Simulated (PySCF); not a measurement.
C2H9ClOSi2

```json
{"atom": "C", "x (Å)": "2.3438", "y (Å)": "0.2985", "z (Å)": "0.1291"}
{"atom": "Si", "x (Å)": "1.2502", "y (Å)": "-1.1962", "z (Å)": "-0.2637"}
{"atom": "O", "x (Å)": "-0.1946", "y (Å)": "-0.6864", "z (Å)": "-0.8461"}
{"atom": "Si", "x (Å)": "-1.5309", "y (Å)": "0.2055", "z (Å)": "-0.9091"}
{"atom": "C", "x (Å)": "-2.1732", "y (Å)": "0.5182", "z (Å)": "0.8660"}
{"atom": "Cl", "x (Å)": "-0.9609", "y (Å)": "1.4366", "z (Å)": "1.7949"}
{"atom": "H", "x (Å)": "3.3183", "y (Å)": "-0.0096", "z (Å)": "0.4957"}
{"atom": "H", "x (Å)": "2.5039", "y (Å)": "0.9153", "z (Å)": "-0.7518"}
{"atom": "H", "x (Å)": "1.8868", "y (Å)": "0.9278", "z (Å)": "0.8889"}
{"atom": "H", "x (Å)": "0.9544", "y (Å)": "-1.9868", "z (Å)": "0.9331"}
{"atom": "H", "x (Å)": "1.7651", "y (Å)": "-2.0085", "z (Å)": "-1.3662"}
{"atom": "H", "x (Å)": "-2.5176", "y (Å)": "-0.6021", "z (Å)": "-1.6207"}
{"atom": "H", "x (Å)": "-1.2163", "y (Å)": "1.4909", "z (Å)": "-1.5238"}
{"atom": "H", "x (Å)": "-2.3475", "y (Å)": "-0.4036", "z (Å)": "1.4173"}
{"atom": "H", "x (Å)": "-3.0860", "y (Å)": "1.1084", "z (Å)": "0.8855"}
```

Geometry: GFN2-xTB.

Theory: PBE0/pcSseg-1, SCF density, gas phase, non-relativistic in PySCF 2.14.0.

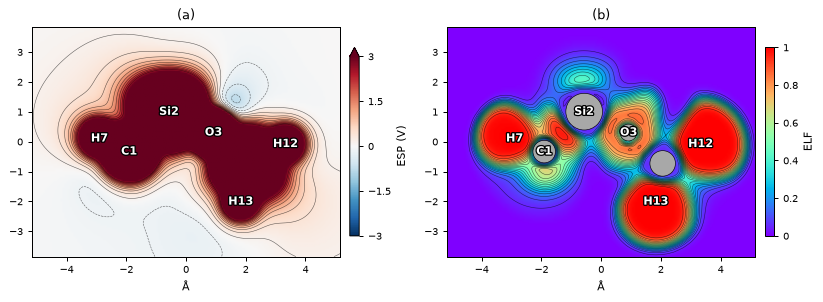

Figure 1. (a) molecular electrostatic potential; (b) electron localisation function on the plane of atoms C1, Si2 and O3. Grey discs cover the atomic cores in the ELF map.

What does the map show?

- The section cuts through C, Si, O and H sites.
- C–Si (1.89 Å): the ELF peaks at about 0.95 between the atoms (a shared electron pair).
- C–H (1.09 Å): the ELF climbs to about 1 towards the hydrogen, as it does in any bond to H; a covalent bond by its length.
- The ELF also peaks beside O3, away from the bonds: lone-pair regions.
- In this plane, outside the dense part of the molecule, the potential is most negative (−0.8 V) near O3.

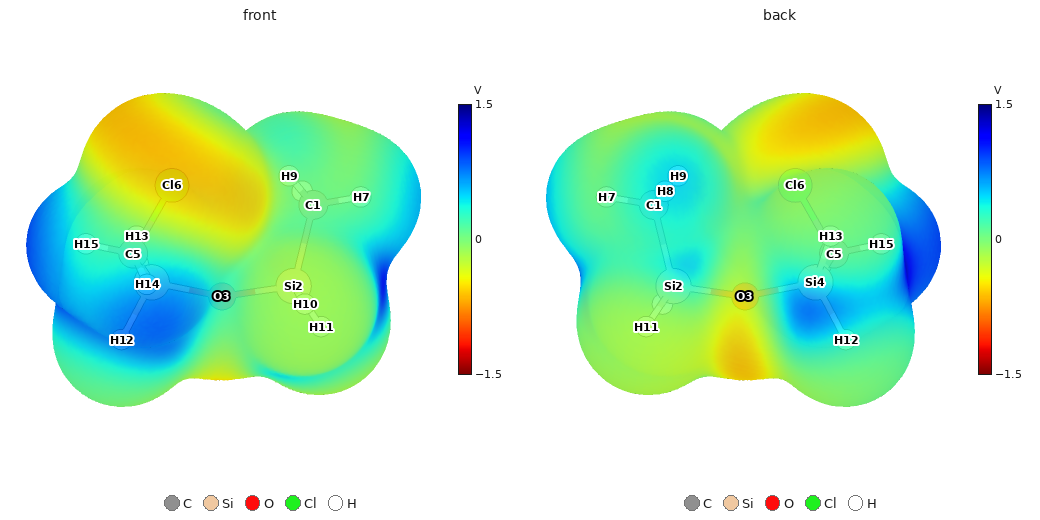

Figure 2. The electrostatic potential painted on the density surface at 0.001 e/bohr³, seen from the front and from behind; red is negative and blue positive.

Describe the electrostatic potential map.

The most negative region (about −0.6 V) lies over O3 and Cl6, the most positive (about +1.1 V) over Si4.

Cost: the PBE0/pcSseg-1 NMR shielding run behind this (15 atoms in its input) took 34 s (wall time) on one thread of Arm Neoverse V1, with a peak memory of 0.75 GiB. The host was shared, so the time is rough.
